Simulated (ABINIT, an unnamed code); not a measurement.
# A GW run on AlGaP2 (zincblende [001] superlattice) (P-4m2) in ABINIT, with inputs changed

What do changed inputs do to GW on AlGaP2 (zincblende [001] superlattice) (P-4m2)?

Calculated with ABINIT 10.8.3; LDA and many-body steps on it, plane waves.

The structure was built from a prototype and need not be the compound's stable phase.

## Step 1: Starting point

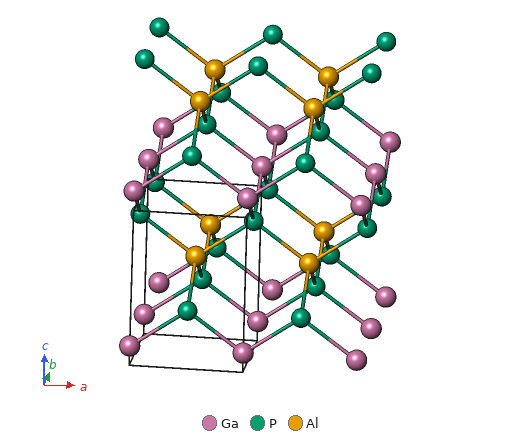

The cell as given, slightly off an axis (gallium pink, phosphorus teal, aluminium orange). 2×2×2 cells are drawn. Some periodic images of atoms are drawn too.

Structure file:

```cif
data_structure
_symmetry_space_group_name_H-M 'P 1'
_symmetry_Int_Tables_number 1
_cell_length_a 3.8318
_cell_length_b 3.8318
_cell_length_c 5.4048
_cell_angle_alpha 90.000
_cell_angle_beta 90.000
_cell_angle_gamma 90.000
_cell_volume 79.36
loop_
_atom_site_label
_atom_site_type_symbol
_atom_site_fract_x
_atom_site_fract_y
_atom_site_fract_z
_atom_site_occupancy
Ga1 Ga 0.00000 0.00000 0.12500 1
P2 P 0.50000 0.00000 0.37424 1
Al3 Al 0.50000 0.50000 0.62500 1
P4 P 0.00000 0.50000 0.87574 1
```

The structure was relaxed with LDA. The structure type comes from a generator and need not be one that this composition takes. The runs that relaxed it are not among those shown.

## Step 2: Screening, 4×4×4 mesh, 128 bands, screening to 176.9 eV

This step: ABINIT 10.8.3; RPA screening on LDA, plane waves, norm-conserving pseudopotentials.

The RPA dielectric matrix is built and inverted for each q.

File run.abi:

```
acell 3*1.0 Angstrom
rprim 
  3.831797478269 -0.000000000000 -0.000000000000
  -0.000000000000 3.831797478269 0.000000000000
  -0.000000000000 0.000000000000 5.404841216857
ntypat 3
znucl 31 15 13
natom 4
typat 1 2 3 2
xred 
  -0.000000000000 -0.000000000000 0.125000000000
  0.500000000000 -0.000000000000 0.374237784154
  0.500000000000 0.500000000000 0.625000000000
  -0.000000000000 0.500000000000 0.875739439871
pp_dirpath "pseudos"
pseudos "Ga.upf, P.upf, Al.upf"
ecut 45
ngkpt 4 4 4
nshiftk 1
shiftk 0 0 0
kptopt 1
chksymbreak 0
istwfk *1
occopt 1
irdwfk 1
optdriver 3
nband 128
ecuteps 6.5
inclvkb 2
awtr 1
symchi 1
indata_prefix "in"
outdata_prefix "out"
tmpdata_prefix "tmp"
```

The run is started by

```console
OMP_NUM_THREADS=1 mpirun -n 4 abinit run.abi > log
```

Log:

```text
.Version 10.8.3 of ABINIT. v10.8.2 released Aug 2026.

 Symmetries : space group Pm m 2 (# 25); Bravais oP (primitive ortho.)
[... echo of the input left out ...]
== DATASET  1 ==================================================================
-   mpi_nproc: 4, omp_nthreads: 1 (-1 if OMP is not activated)

--- !DatasetInfo
iteration_state: {dtset: 1, }
dimensions: {natom: 4, nkpt: 27, mband: 128, nsppol: 1, nspinor: 1, nspden: 1, mpw: 7774, }
cutoff_energies: {ecut:  45.0, pawecutdg:  -1.0, }
electrons: {nelect:   3.40000000E+01, charge:   0.00000000E+00, occopt:   1.00000000E+00, tsmear:   1.00000000E-02, }

 SCREENING: Calculation of the susceptibility and dielectric matrices

 Based on a program developped by R.W. Godby, V. Olevano, G. Onida, and L. Reining.
 Incorporated in ABINIT by V. Olevano, G.-M. Rignanese, and M. Torrent.
.Using double precision arithmetic ; gwpc =  8

[... cell and pseudopotentials left out ...]
--------------------------------------------------------------------------------

 ==== K-mesh for the wavefunctions ====
 Number of points in the irreducible wedge :    27
[... list of points left out ...]
 Together with  4 symmetry operations and time-reversal symmetry
 yields    64 points in the full Brillouin Zone.

 ==== Q-mesh for the screening function ====
 Number of points in the irreducible wedge :    27
[... list of points left out ...]
 Together with  4 symmetry operations and time-reversal symmetry
 yields    64 points in the full Brillouin Zone.

 setmesh: FFT mesh size selected  =    32x   32x   45
          total number of points  =        46080

 vcoul_init : cutoff-mode = AUXILIARY_FUNCTION
 q-points for optical limit:   1
     1)      0.000010    0.000020    0.000030

- screening: taking advantage of time-reversal symmetry
- Maximum band index for partially occupied states nbvw = 17
- Remaining bands to be divided among processors   nbcw = 111
- Number of bands treated by each node ~27

 Number of electrons calculated from density =   34.0000; Expected =   34.0000
 average of density, n =  0.063488
 r_s =    1.5550
 omega_plasma =   24.3054 [eV]

 calculating chi0 at frequencies [eV] :
  1    0.000000E+00    0.000000E+00
  2    0.000000E+00    2.430540E+01

--------------------------------------------------------------------------------
  q-point number  1        q = ( 0.000000, 0.000000, 0.000000) [r.l.u.]
--------------------------------------------------------------------------------
[... chi0 elements left out ...]
 For q-point:  0.000010 0.000020 0.000030
  dielectric constant =  11.0612
  dielectric constant without local fields =  12.3883

  Average fulfillment of the sum rule on Im[epsilon] for q-point    1 :     48.35  [%]
[... wings left out ...]
  q-point number  2        q = ( 0.250000, 0.000000, 0.000000) [r.l.u.]
--------------------------------------------------------------------------------
[... chi0 elements left out ...]
  Average fulfillment of the sum rule on Im[epsilon] for q-point    2 :     52.91  [%]

 [... 25 further q-points ...]
```

Wall time 13 min (4 MPI ranks of Arm Neoverse V1, shared host); peak memory 4.4 GiB.

This step gave:

- ε∞ with local fields, on this mesh, along the program's q direction: 11.06
- the same without local fields: 12.39
- plasma frequency: 24.31 eV
- plane waves in the screening matrix: 403

Local fields lower ε∞ by 11 %. On a Γ-centred mesh this coarse the value itself is usually too large, while a short band sum pulls it down.

## Step 3: Base

The self-energy is evaluated for the states that the input lists, and the levels follow from it, in one-shot runs by the linearised quasiparticle equation.

This step: G0W0 on LDA, plane waves, norm-conserving pseudopotentials.

Changes to run.abi since step 2:

```diff
@@ -25,8 +25,17 @@
 irdwfk 1
-optdriver 3
+optdriver 4
 nband 128
+gwcalctyp 0
+ecutsigx 45
+symsigma 1
+nkptgw 2
+kptgw 
+  0.0000000000 0.0000000000 0.0000000000
+  0.5000000000 0.5000000000 0.0000000000
+bdgw 
+  16 19
+  15 19
 ecuteps 6.5
-inclvkb 2
-awtr 1
-symchi 1
+irdscr 1
+ppmodel 1
 indata_prefix "in"
```

Log:

```text
.Version 10.8.3 of ABINIT. v10.8.2 released Aug 2026.

 Symmetries : space group Pm m 2 (# 25); Bravais oP (primitive ortho.)
[... echo of the input left out ...]
== DATASET  1 ==================================================================
-   mpi_nproc: 4, omp_nthreads: 1 (-1 if OMP is not activated)

--- !DatasetInfo
iteration_state: {dtset: 1, }
dimensions: {natom: 4, nkpt: 27, mband: 128, nsppol: 1, nspinor: 1, nspden: 1, mpw: 7774, }
cutoff_energies: {ecut:  45.0, pawecutdg:  -1.0, }
electrons: {nelect:   3.40000000E+01, charge:   0.00000000E+00, occopt:   1.00000000E+00, tsmear:   1.00000000E-02, }

 SIGMA: Calculation of the GW corrections

 Based on a program developped by R.W. Godby, V. Olevano, G. Onida, and L. Reining.
 Incorporated in ABINIT by V. Olevano, G.-M. Rignanese, and M. Torrent.
.Using double precision arithmetic ; gwpc =  8

[... cell and pseudopotentials left out ...]
--------------------------------------------------------------------------------

 ==== K-mesh for the wavefunctions ====
 Number of points in the irreducible wedge :    27
[... list of points left out ...]
 Together with  4 symmetry operations and time-reversal symmetry
 yields    64 points in the full Brillouin Zone.

 ==== Q-mesh for screening function ====
 Number of points in the irreducible wedge :    27
[... list of points left out ...]
 Together with  4 symmetry operations and time-reversal symmetry
 yields    64 points in the full Brillouin Zone.

 vcoul_init : cutoff-mode = AUXILIARY_FUNCTION
 q-points for optical limit:   1
     1)      0.000010    0.000020    0.000030
 setmesh: FFT mesh size selected  =    45x   45x   64
          total number of points  =       129600

 Number of electrons calculated from density =   34.0000; Expected =   34.0000
 average of density, n =  0.063488
 r_s =    1.5550
 omega_plasma =   24.3054 [eV]

 === KS Band Gaps ===
  >>>> For spin  1
   Minimum direct gap =   1.4953 [eV], located at k-point      :   0.0000  0.0000  0.0000
   Fundamental gap    =   1.4395 [eV], Top of valence bands at :   0.0000  0.0000  0.0000
                                       Bottom of conduction at :   0.5000  0.5000  0.0000
 SIGMA fundamental parameters:
 PLASMON POLE MODEL  1
 number of plane-waves for SigmaX                 7731
 number of plane-waves for SigmaC and W            403
 number of plane-waves for wavefunctions          7731
 number of bands                                   128
 number of independent spin polarizations            1
 number of spinorial components                      1
 number of k-points in IBZ                          27
 number of q-points in IBZ                          27
 number of symmetry operations                       4
 number of k-points in BZ                           64
 number of q-points in BZ                           64
 number of frequencies for dSigma/dE                 9
 frequency step for dSigma/dE [eV]                0.25
 number of omega for Sigma on real axis              0
 max omega for Sigma on real axis  [eV]           0.00
 zcut for avoiding poles [eV]                     0.10

 EPSILON^-1 parameters (SCR file):
 dimension of the eps^-1 matrix on file            403
 dimension of the eps^-1 matrix used               403
 number of plane-waves for wavefunctions          7731
 number of bands                                   128
 number of q-points in IBZ                          27
 number of frequencies                               2
 number of real frequencies                          1
 number of imag frequencies                          1

 matrix elements of self-energy operator (all in [eV])

 Perturbative Calculation

--- !SelfEnergy_ee
iteration_state: {dtset: 1, }
kpoint     : [   0.000,    0.000,    0.000, ]
spin       : 1
KS_gap     :    1.495
QP_gap     :    2.316
Delta_QP_KS:    0.821
data: !SigmaeeData |
     Band     E0 <VxcDFT>   SigX SigC(E0)      Z dSigC/dE  Sig(E)    E-E0       E
       16   4.796 -12.580 -14.635   1.332   0.774  -0.292 -13.140  -0.559   4.236
       17   4.796 -12.580 -14.635   1.332   0.774  -0.292 -13.140  -0.560   4.237
       18   6.291  -9.593  -5.643  -3.622   0.798  -0.253  -9.331   0.261   6.553
       19   6.525 -11.318  -6.997  -3.635   0.793  -0.261 -10.774   0.544   7.069

--- !SelfEnergy_ee
iteration_state: {dtset: 1, }
kpoint     : [   0.500,    0.500,    0.000, ]
spin       : 1
KS_gap     :    3.850
QP_gap     :    4.856
Delta_QP_KS:    1.006
data: !SigmaeeData |
     Band     E0 <VxcDFT>   SigX SigC(E0)      Z dSigC/dE  Sig(E)    E-E0       E
       15   2.327 -11.480 -14.308   2.048   0.764  -0.309 -12.076  -0.596   1.731
       16   2.327 -11.480 -14.308   2.048   0.764  -0.309 -12.076  -0.596   1.731
       17   2.386 -10.990 -14.055   2.101   0.762  -0.312 -11.725  -0.735   1.650
       18   6.236  -9.313  -5.401  -3.574   0.801  -0.248  -9.042   0.271   6.506
       19   6.236  -9.313  -5.401  -3.574   0.801  -0.248  -9.042   0.271   6.506

== END DATASET(S) ==============================================================
================================================================================

 -outvars: echo values of variables after computation  --------
           etotal      0.0000000000E+00
            nband         128
             nkpt          27
          spgroup          25
 [... the other variables as echoed above ...]

 Calculation completed.
```

Elapsed: 70 s, on 4 MPI ranks; peak memory 4.2 GiB; 4.7 min of CPU time.

Numbers from this step:

- G0W0 gap on the points computed: 2.269 eV
- starting gap on the mesh: 1.439 eV
- k of the valence top: 0, 0, 0
- k of the conduction bottom: 0.5, 0.5, 0
- Z at the valence top: 0.774
- Z at the conduction bottom: 0.801
- least direct G0W0 gap on the computed points: 2.316 eV

The gap on the mesh goes from 1.44 eV to 2.27 eV, a correction of +0.83 eV.

(Continued in part 2 of 2.)

[Paths, hosts, dates, memory and timing lines, banners, echoed tables and standing remarks are left out of the program output.]

[Logs are printed without paths, hosts, clocks, repeated set-up lines and the standing remarks that a program may print on its own settings, such as how far it seeks lower states.]

[Runs of the session that timed out or met a known fault of the program may be left out.]

[Hosts, paths, dates, database ids (printed as entryN), source tags and the programs' standing remarks are cut or masked in the printed files.]

[G0W0 gaps are taken among the corrected bands and points alone; a level outside them can change the order at an edge.]

[Where the unnamed code stands beside ABINIT at settings called matched, ABINIT's density can come from a denser mesh and the files from another edition; pairs whose starting gaps differed by over 0.03 eV were left out, so agreement reads better than it is.]
